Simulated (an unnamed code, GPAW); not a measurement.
# Cutoff, mesh and smearing for 1T-CrTe2 monolayer, part 2 of 3

How do cutoff, mesh, smearing and the dipole layer change the work function of 1T-CrTe2 monolayer?

GPAW 26.7.0 and the unnamed code; unnamed-code plane waves; layer without images along its normal, relaxation of atoms and in-plane cell (the session's first sound run).

So far. Step 2 (Relaxation): The relaxation lowered the energy of the cell by 0.0545 eV.

### 3. Plane waves, PBE

With the geometry fixed, the planar mean of the potential gives the vacuum level on each side.

This step: GPAW, PAW setups; slab in vacuum (GPAW 26.7.0).

The cell differs from the one that the last finished run ended in (c 30.111 → 19.322 Å).

run.py reads:

```python
import json
import numpy as np
from ase import Atoms
from gpaw import GPAW, PW

slab = Atoms(
    ['Te', 'Cr', 'Te'],
    positions=[
        [1.84820, 1.06706, 8.00000],
        [-0.00000, -0.00000, 9.66107],
        [-0.00000, 2.13412, 11.32214]],
    cell=[[3.69641, 0.0, -0.0], [-1.8482, 3.20118, 0.0], [-0.0, 0.0, 19.3221]],
    pbc=[True, True, False],
    magmoms=[0.0, 3.0, 0.0])

slab.calc = GPAW(mode=PW(400), xc='PBE', kpts={'size': (9, 9, 1), 'gamma': True},
                 occupations={'name': 'fermi-dirac', 'width': 0.05}, nbands='140%',
                 convergence={'density': 1e-05}, maxiter=200,
                 poissonsolver={'dipolelayer': 'xy'},
                 symmetry={'tolerance': 1e-3}, txt='slab.txt')
result = {}
energy = slab.get_potential_energy()
fermi = slab.calc.get_fermi_level()
v = slab.calc.get_electrostatic_potential().mean((0, 1)) - fermi
n = slab.calc.get_pseudo_density().mean((0, 1))
L = slab.cell[2, 2]
z = np.arange(len(v)) * L / len(v)
low, high = slab.positions[:, 2].min(), slab.positions[:, 2].max()
below, above = np.interp([low - 5.8, high + 5.8], z, v)
slopes = [np.interp(x, z, np.gradient(v, z)) for x in (low - 5.8, high + 5.8)]
eps = np.array([[slab.calc.get_eigenvalues(k, s) for k in range(len(slab.calc.get_ibz_k_points()))]
                for s in range(slab.calc.get_number_of_spins())]) - fermi
top, bottom = eps[eps < 0].max(), eps[eps > 0].min()
dipole = slab.get_dipole_moment()[2]
print(f'energy {energy:.4f} eV, Fermi level {fermi:.4f} eV, dipole {dipole:.5f} e A')
print(f'potential 5.8 A off the faces, from the Fermi level: lower {below:.4f} eV, upper {above:.4f} eV')
print(f'slope of the potential there: lower {slopes[0]:.5f}, upper {slopes[1]:.5f} eV/A')
print(f'nearest levels on the mesh: {top:.4f} and {bottom:.4f} eV')
print('magnetic moment', round(slab.get_magnetic_moment(), 3))
result.update(energy=energy, fermi=fermi, dipole=dipole, below=below, above=above, slopes=slopes, edges=[top, bottom],
              z=z.tolist(), v=v.tolist(), n=n.tolist(), positions=slab.positions.tolist(),
              forces=slab.get_forces(apply_constraint=False).tolist(), moments=slab.get_magnetic_moments().tolist())
json.dump(result, open('result.json', 'w'))
```

On the command line:

```
$ OMP_NUM_THREADS=1 OPENBLAS_NUM_THREADS=1 python run.py
```

The program printed:

```text
energy -16.3160 eV, Fermi level -1.2801 eV, dipole 0.00003 e A
potential 5.8 A off the faces, from the Fermi level: lower 5.1637 eV, upper 5.1570 eV
slope of the potential there: lower 0.00005, upper -0.00005 eV/A
nearest levels on the mesh: -0.0381 and 0.0076 eV
magnetic moment 2.503
```

Numbers from this step:

```
dipole along the normal                    : 2.77e-5 e·Å
levels nearest the Fermi level on the mesh : -0.03809, 0.007568 eV from the Fermi level
upper work function                        : 5.157 eV
lower work function                        : 5.164 eV
site moments                               : -0.1294, 2.614, -0.1294 μB
sum of the site moments                    : 2.355 μB
```

The electrostatic potential energy of an electron (without an applied field's), less the Fermi level, planar mean by z:

| z (Å) | electrostatic potential energy of an electron (without an applied field's), less the Fermi level, planar mean (eV) |
| --- | --- |
| 0 | 5.16 |
| 2 | 5.16 |
| 4 | 5.16 |
| 6 | 4.93 |
| 8 | -18.2 |
| 10 | -6.56 |
| 12 | -3.35 |
| 14 | 5.12 |
| 16 | 5.16 |
| 18 | 5.16 |

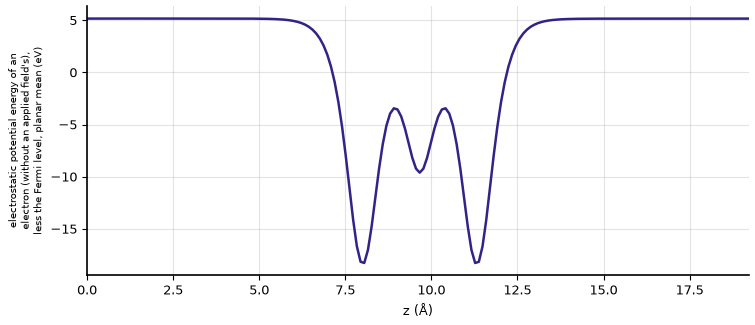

Electrostatic potential energy of an electron (without an applied field's), less the Fermi level, planar mean against z.

The pseudo valence density, planar mean oscillates, so the rows of the table below give means over windows of 1.07 Å about each position, cut where the curve ends. Its maxima inside the range that stand out by 2 % of the span (Å: e/Å³): 7.5: 0.274, 8.6: 0.335, 9.7: 0.434, 10.7: 0.335, 11.8: 0.274. Its minima: 7.9: 0.102, 9.0: 0.302, 10.3: 0.302, 11.4: 0.102.

The pseudo valence density, planar mean by z; means over each step:

| z (Å) | pseudo valence density, planar mean (e/Å³) |
| --- | --- |
| 3.74 | 2.8e-5 |
| 4.81 | 5.3e-4 |
| 5.88 | 0.0106 |
| 6.95 | 0.140 |
| 8.02 | 0.209 |
| 9.09 | 0.339 |
| 10.16 | 0.344 |
| 11.23 | 0.213 |
| 12.30 | 0.152 |
| 13.37 | 0.0128 |
| 14.44 | 6.5e-4 |
| 15.51 | 3.4e-5 |

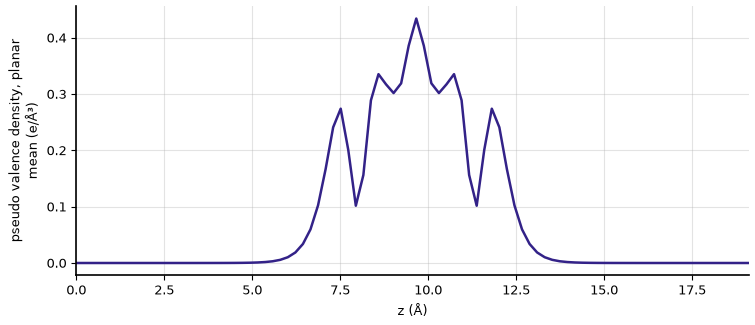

Pseudo valence density, planar mean against z.

Site moment by atom:

| atom | site moment (μB) |
| --- | --- |
| Te1 | -0.13 |
| Cr2 | 2.61 |
| Te3 | -0.13 |

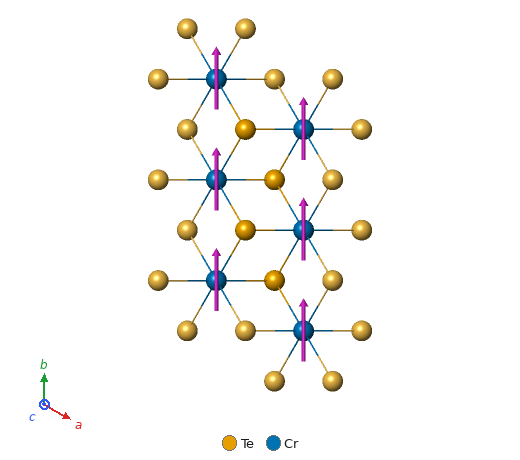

Site moment as arrows, the longest 2.61 μB. Up and down stand for the sign. Arrows give size and sign along the axis of quantisation, drawn up and down the page. 1×2×1 cells are drawn. Some periodic images of atoms are drawn too.

The potential is flat to 5.0e-5 eV/Å where it is read, so the vacuum is wide enough. The geometry is the other program's minimum; here the largest force on a free atom is 0.0062 eV/Å.

### 4. Cutoff 200

The cutoff limits how sharply the smooth valence waves can vary, which tells mostly near the atoms.

run.py, as its differences from that of step 3:

```diff
@@ -15,3 +15,3 @@
 
-slab.calc = GPAW(mode=PW(400), xc='PBE', kpts={'size': (9, 9, 1), 'gamma': True},
+slab.calc = GPAW(mode=PW(200), xc='PBE', kpts={'size': (9, 9, 1), 'gamma': True},
                  occupations={'name': 'fermi-dirac', 'width': 0.05}, nbands='140%',
```

The program printed:

```text
energy -15.7566 eV, Fermi level -1.2786 eV, dipole 0.00003 e A
potential 5.8 A off the faces, from the Fermi level: lower 5.1673 eV, upper 5.1606 eV
slope of the potential there: lower -0.00080, upper 0.00080 eV/A
nearest levels on the mesh: -0.0332 and 0.0087 eV
magnetic moment 2.51
```

The run finished. A setting was moved off its sound value on purpose, so it serves as a test and not as the result.

The fault put into the input: a cutoff under that of the base run: the energy of the cell lies 0.56 eV from the base value (ecut = 200).

The two runs compared:

| quantity | this run | sound run | difference |
| --- | --- | --- | --- |
| upper work function (eV) | 5.1606 | 5.1570 | 0.00362 |
| lower work function (eV) | 5.1673 | 5.1637 | 0.00363 |
| sum of the site moments (μB) | 2.3617 | 2.3548 | 0.00690 |

### 5. Cutoff 300

The cutoff limits how sharply the smooth valence waves can vary, which tells mostly near the atoms.

run.py, as its differences from that of step 4:

```diff
@@ -15,3 +15,3 @@
 
-slab.calc = GPAW(mode=PW(200), xc='PBE', kpts={'size': (9, 9, 1), 'gamma': True},
+slab.calc = GPAW(mode=PW(300), xc='PBE', kpts={'size': (9, 9, 1), 'gamma': True},
                  occupations={'name': 'fermi-dirac', 'width': 0.05}, nbands='140%',
```

The program printed:

```text
energy -16.1640 eV, Fermi level -1.2714 eV, dipole 0.00003 e A
potential 5.8 A off the faces, from the Fermi level: lower 5.1557 eV, upper 5.1490 eV
slope of the potential there: lower -0.00002, upper 0.00002 eV/A
nearest levels on the mesh: -0.0451 and 0.0102 eV
magnetic moment 2.494
```

The run finished. A setting was moved off its sound value on purpose, so it serves as a test and not as the result.

The fault put into the input: a cutoff under that of the base run: the energy of the cell lies 0.15 eV from the base value (ecut = 300).

Side by side:

| quantity | this run | sound run | difference |
| --- | --- | --- | --- |
| upper work function (eV) | 5.1490 | 5.1570 | -0.00801 |
| lower work function (eV) | 5.1557 | 5.1637 | -0.00801 |
| sum of the site moments (μB) | 2.3367 | 2.3548 | -0.0181 |

### 6. Cutoff 700: ecut = 700

The cutoff limits how sharply the smooth valence waves can vary, which tells mostly near the atoms.

run.py, as its differences from that of step 5:

```diff
@@ -15,3 +15,3 @@
 
-slab.calc = GPAW(mode=PW(300), xc='PBE', kpts={'size': (9, 9, 1), 'gamma': True},
+slab.calc = GPAW(mode=PW(700), xc='PBE', kpts={'size': (9, 9, 1), 'gamma': True},
                  occupations={'name': 'fermi-dirac', 'width': 0.05}, nbands='140%',
```

The program printed:

```text
energy -16.3875 eV, Fermi level -1.2824 eV, dipole 0.00003 e A
potential 5.8 A off the faces, from the Fermi level: lower 5.1654 eV, upper 5.1587 eV
slope of the potential there: lower 0.00006, upper -0.00006 eV/A
nearest levels on the mesh: -0.0367 and 0.0071 eV
magnetic moment 2.505
```

Numbers from this step:

```yaml
levels_nearest_the_fermi_level_on_the_mesh: -0.03669, 0.007124 eV from the Fermi level
upper_work_function: 5.159 eV
lower_work_function: 5.165 eV
site_moments: -0.1293, 2.618, -0.1293 μB
sum_of_the_site_moments: 2.359 μB
```

The electrostatic potential energy of an electron (without an applied field's), less the Fermi level, planar mean by z:

| z (Å) | electrostatic potential energy of an electron (without an applied field's), less the Fermi level, planar mean (eV) |
| --- | --- |
| 0 | 5.16 |
| 2 | 5.17 |
| 4 | 5.16 |
| 6 | 4.93 |
| 8 | -18.3 |
| 10 | -6.55 |
| 12 | -3.32 |
| 14 | 5.12 |
| 16 | 5.16 |
| 18 | 5.16 |

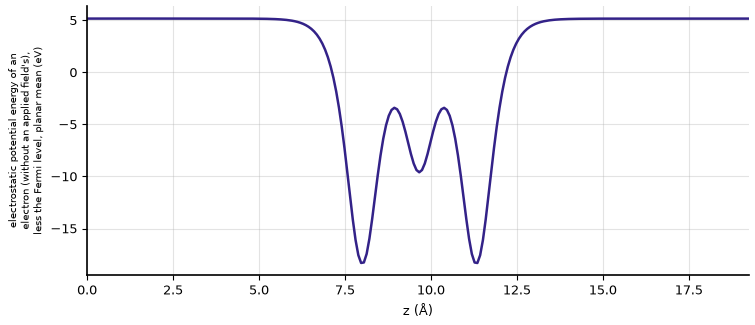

Electrostatic potential energy of an electron (without an applied field's), less the Fermi level, planar mean against z.

The pseudo valence density, planar mean oscillates, so the rows of the table below give means over windows of 1.13 Å about each position, cut where the curve ends. Its maxima inside the range that stand out by 2 % of the span (Å: e/Å³): 7.4: 0.268, 8.5: 0.333, 9.7: 0.434, 10.8: 0.333, 11.9: 0.268. Its minima: 8.1: 0.107, 9.0: 0.302, 10.3: 0.302, 11.3: 0.107.

Table of pseudo valence density, planar mean by z; means over each step:

| z (Å) | pseudo valence density, planar mean (e/Å³) |
| --- | --- |
| 2.82 | 2.3e-6 |
| 3.95 | 5.1e-5 |
| 5.08 | 0.00116 |
| 6.21 | 0.0266 |
| 7.34 | 0.191 |
| 8.47 | 0.256 |
| 9.60 | 0.365 |
| 10.73 | 0.276 |
| 11.86 | 0.193 |
| 12.99 | 0.0358 |
| 14.12 | 0.00159 |
| 15.25 | 6.9e-5 |
| 16.38 | 3.2e-6 |

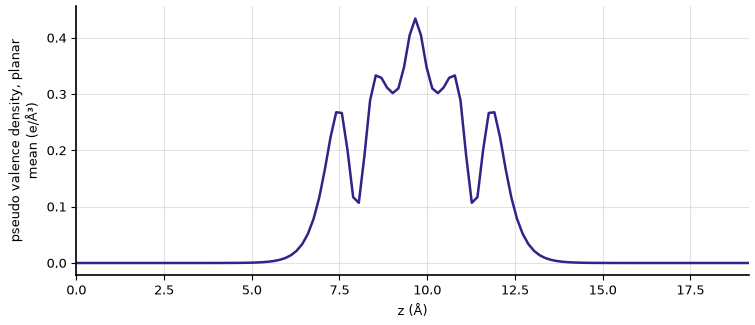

Pseudo valence density, planar mean, plotted against z.

The upper face's work function is 5.159 eV, against 5.157 eV in the first plane-wave PBE run at this geometry.

### 7. K mesh 3×3

The mesh in the plane samples the bands: a metal's Fermi level needs it dense, and band edges must lie on it.

run.py, as its differences from that of step 6:

```diff
@@ -15,3 +15,3 @@
 
-slab.calc = GPAW(mode=PW(700), xc='PBE', kpts={'size': (9, 9, 1), 'gamma': True},
+slab.calc = GPAW(mode=PW(400), xc='PBE', kpts={'size': (3, 3, 1), 'gamma': True},
                  occupations={'name': 'fermi-dirac', 'width': 0.05}, nbands='140%',
```

The program printed:

```text
energy -16.3734 eV, Fermi level -1.0456 eV, dipole 0.00003 e A
potential 5.8 A off the faces, from the Fermi level: lower 4.9367 eV, upper 4.9301 eV
slope of the potential there: lower 0.00005, upper -0.00005 eV/A
nearest levels on the mesh: -0.3630 and 0.0802 eV
magnetic moment 2.444
```

The run finished with changed settings (kpts = [3, 3]); it serves as a test.

Side by side:

| quantity | this run | sound run | difference |
| --- | --- | --- | --- |
| upper work function (eV) | 4.9301 | 5.1570 | -0.227 |
| lower work function (eV) | 4.9367 | 5.1637 | -0.227 |
| sum of the site moments (μB) | 2.3225 | 2.3548 | -0.0323 |

One result that differs is the upper work function, 4.93 eV against 5.16 eV.

### 8. K mesh 5×5

The mesh in the plane samples the bands: a metal's Fermi level needs it dense, and band edges must lie on it.

run.py, as its differences from that of step 7:

```diff
@@ -15,3 +15,3 @@
 
-slab.calc = GPAW(mode=PW(400), xc='PBE', kpts={'size': (3, 3, 1), 'gamma': True},
+slab.calc = GPAW(mode=PW(400), xc='PBE', kpts={'size': (5, 5, 1), 'gamma': True},
                  occupations={'name': 'fermi-dirac', 'width': 0.05}, nbands='140%',
```

The program printed:

```text
energy -16.3079 eV, Fermi level -1.2185 eV, dipole 0.00003 e A
potential 5.8 A off the faces, from the Fermi level: lower 5.1021 eV, upper 5.0954 eV
slope of the potential there: lower 0.00005, upper -0.00005 eV/A
nearest levels on the mesh: -0.1659 and 0.0330 eV
magnetic moment 2.622
```

The run finished with changed settings (kpts = [5, 5]); it serves as a test.

The two runs compared:

| quantity | this run | sound run | difference |
| --- | --- | --- | --- |
| upper work function (eV) | 5.0954 | 5.1570 | -0.0616 |
| lower work function (eV) | 5.1021 | 5.1637 | -0.0616 |
| sum of the site moments (μB) | 2.4240 | 2.3548 | 0.0692 |

The two runs differ clearly in the upper work function: 5.10 eV against 5.16 eV.

### 9. K mesh 14×14: kpts = [14, 14]

The mesh in the plane samples the bands: a metal's Fermi level needs it dense, and band edges must lie on it.

run.py, as its differences from that of step 8:

```diff
@@ -15,3 +15,3 @@
 
-slab.calc = GPAW(mode=PW(400), xc='PBE', kpts={'size': (5, 5, 1), 'gamma': True},
+slab.calc = GPAW(mode=PW(400), xc='PBE', kpts={'size': (14, 14, 1), 'gamma': True},
                  occupations={'name': 'fermi-dirac', 'width': 0.05}, nbands='140%',
```

The program printed:

```text
energy -16.3217 eV, Fermi level -1.2886 eV, dipole 0.00003 e A
potential 5.8 A off the faces, from the Fermi level: lower 5.1697 eV, upper 5.1630 eV
slope of the potential there: lower 0.00005, upper -0.00005 eV/A
nearest levels on the mesh: -0.0001 and 0.0575 eV
magnetic moment 2.448
```

This step gave:

* dipole along the normal: 2.79e-5 e·Å
* levels nearest the Fermi level on the mesh: -7.59e-5, 0.05752 eV from the Fermi level
* upper work function: 5.163 eV
* lower work function: 5.170 eV
* site moments: -0.1386, 2.601, -0.1386 μB
* sum of the site moments: 2.324 μB

Table of electrostatic potential energy of an electron (without an applied field's), less the Fermi level, planar mean by z:

| z (Å) | electrostatic potential energy of an electron (without an applied field's), less the Fermi level, planar mean (eV) |
| --- | --- |
| 0 | 5.17 |
| 1 | 5.17 |
| 2 | 5.17 |
| 3 | 5.17 |
| 4 | 5.17 |
| 5 | 5.16 |
| 6 | 4.94 |
| 7 | 1.47 |
| 8 | -18.2 |
| 9 | -3.52 |
| 10 | -6.55 |
| 11 | -13.3 |
| 12 | -3.34 |
| 13 | 4.60 |
| 14 | 5.13 |
| 15 | 5.16 |
| 16 | 5.16 |
| 17 | 5.16 |
| 18 | 5.16 |
| 19 | 5.16 |

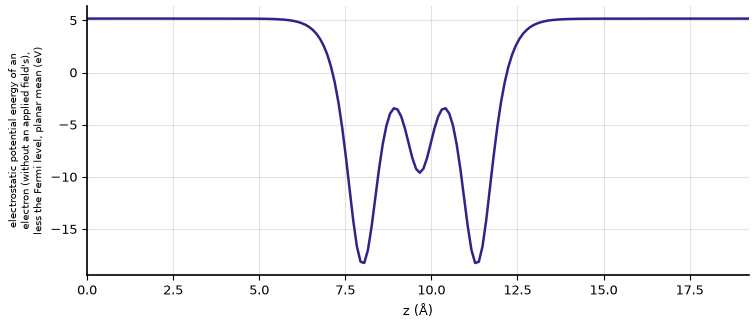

Electrostatic potential energy of an electron (without an applied field's), less the Fermi level, planar mean, plotted against z.

The upper face's work function is 5.163 eV, against 5.157 eV in the first plane-wave PBE run at this geometry.

### 10. Scheme Marzari-Vanderbilt, smearing 0.2

Smearing changes the occupations near the Fermi level, and with them the level itself. Smearing helps the SCF of a metal converge, but it blurs occupations at band edges near the Fermi level.

run.py, as its differences from that of step 9:

```diff
@@ -15,4 +15,4 @@
 
-slab.calc = GPAW(mode=PW(400), xc='PBE', kpts={'size': (14, 14, 1), 'gamma': True},
-                 occupations={'name': 'fermi-dirac', 'width': 0.05}, nbands='140%',
+slab.calc = GPAW(mode=PW(400), xc='PBE', kpts={'size': (9, 9, 1), 'gamma': True},
+                 occupations={'name': 'marzari-vanderbilt', 'width': 0.2}, nbands='140%',
                  convergence={'density': 1e-05}, maxiter=200,
```

The program printed:

```text
energy -16.3133 eV, Fermi level -1.2802 eV, dipole 0.00003 e A
potential 5.8 A off the faces, from the Fermi level: lower 5.1629 eV, upper 5.1562 eV
slope of the potential there: lower 0.00005, upper -0.00005 eV/A
nearest levels on the mesh: -0.0328 and 0.0116 eV
magnetic moment 2.513
```

This step gave:

- dipole along the normal: 2.78e-5 e·Å
- levels nearest the Fermi level on the mesh: -0.03277, 0.01155 eV from the Fermi level
- upper work function: 5.156 eV
- lower work function: 5.163 eV
- site moments: -0.1302, 2.625, -0.1302 μB
- sum of the site moments: 2.364 μB

The electrostatic potential energy of an electron (without an applied field's), less the Fermi level, planar mean by z:

| z (Å) | electrostatic potential energy of an electron (without an applied field's), less the Fermi level, planar mean (eV) |
| --- | --- |
| 0 | 5.16 |
| 2 | 5.16 |
| 4 | 5.16 |
| 6 | 4.93 |
| 8 | -18.2 |
| 10 | -6.55 |
| 12 | -3.35 |
| 14 | 5.12 |
| 16 | 5.16 |
| 18 | 5.16 |

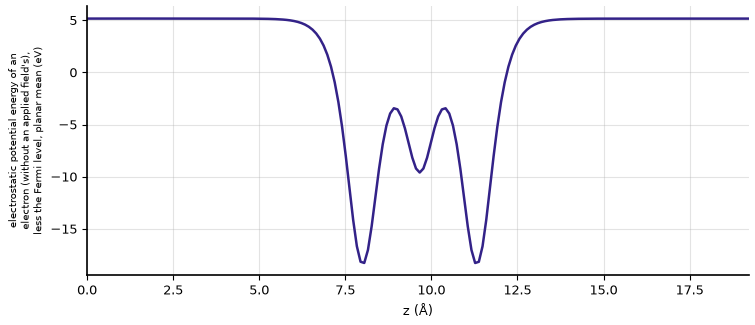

Electrostatic potential energy of an electron (without an applied field's), less the Fermi level, planar mean, plotted against z.

The upper face's work function is 5.156 eV, against 5.157 eV in the first plane-wave PBE run at this geometry.

(Part 2 of 3 ends here.)

[Logs are printed without paths, hosts, clocks, repeated set-up lines and the standing remarks that a program may print on its own settings, such as how far it seeks lower states.]

[Hosts, paths, dates, database ids (printed as entryN), source tags and the programs' standing remarks are cut or masked in the printed files.]
